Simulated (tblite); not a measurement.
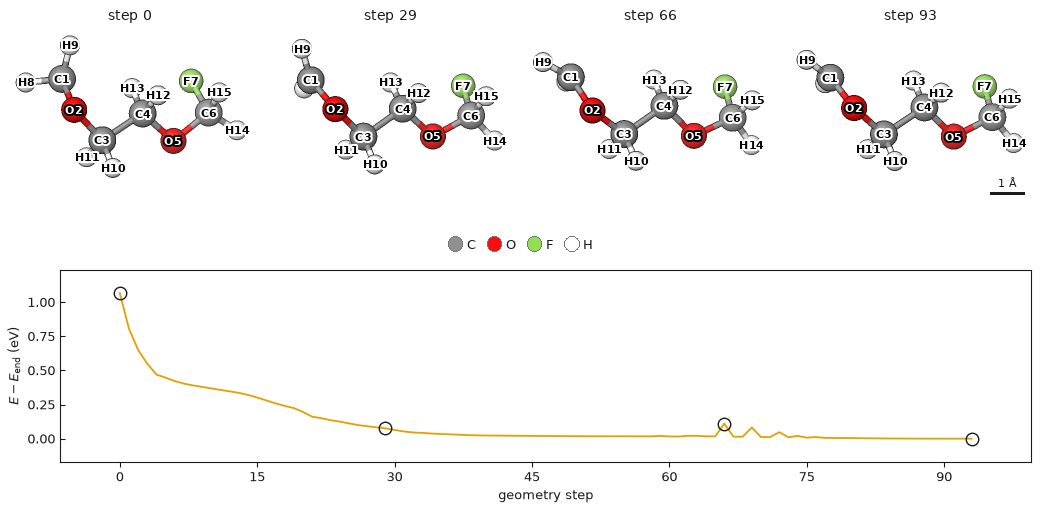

Frames of a relaxation of C$_{4}$H$_{8}$FO$_{2}$ (multiplicity 2), marked on the history of the run. A ball-and-stick model, seen at a tilt.

Theory: tblite, GFN2-xTB geometry optimisation, gas phase. 

> What happens along the run?

After 93 geometry steps the energy has fallen by 1.067 eV. H9 moves most after the best rigid fit: 1.47 Å. Largest moves by element: H 1.47 Å, C 0.50 Å, F 0.49 Å, O 0.14 Å. Some distances before and after: O5–C6 1.413 → 1.364 Å, C1–H8 1.117 → 1.076 Å, C1–H9 1.111 → 1.071 Å, C4–H13 1.131 → 1.098 Å. Among the angles between lasting bonds that change: O2–C1–H8 108.4° → 119.2°, H8–C1–H9 110.9° → 121.2°, C1–O2–C3 106.6° → 116.1°. From step 0 to 29: H9 moves most (0.94 Å), energy −0.991 eV. From step 29 to 66: H9 moves most (0.70 Å), energy +0.035 eV. From step 66 to 93: H9 moves most (0.13 Å), energy −0.110 eV.

| step | E − E(0), eV |
| --- | --- |
| 0 | 0.0000 |
| 1 | -0.2605 |
| 2 | -0.4163 |
| 3 | -0.5176 |
| 4 | -0.5973 |
| 5 | -0.6200 |
| 6 | -0.6452 |
| 7 | -0.6636 |
| 8 | -0.6767 |
| 9 | -0.6875 |
| 10 | -0.6988 |
| 14 | -0.7463 |
| 19 | -0.8425 |
| 23 | -0.9314 |
| 27 | -0.9756 |
| 32 | -1.0214 |
| 36 | -1.0349 |
| 41 | -1.0441 |
| 45 | -1.0465 |
| 49 | -1.0484 |
| 54 | -1.0493 |
| 58 | -1.0499 |
| 62 | -1.0459 |
| 67 | -1.0520 |
| 71 | -1.0559 |
| 76 | -1.0543 |
| 80 | -1.0627 |
| 84 | -1.0653 |
| 89 | -1.0666 |
| 93 | -1.0667 |

Time and hardware: the GFN2-xTB geometry optimisation behind this (15 atoms in its input) took 0.47 s of wall time on one thread of Arm Neoverse V1, with a peak memory of 0.17 GiB. The host was shared with other jobs, which can slow a run.
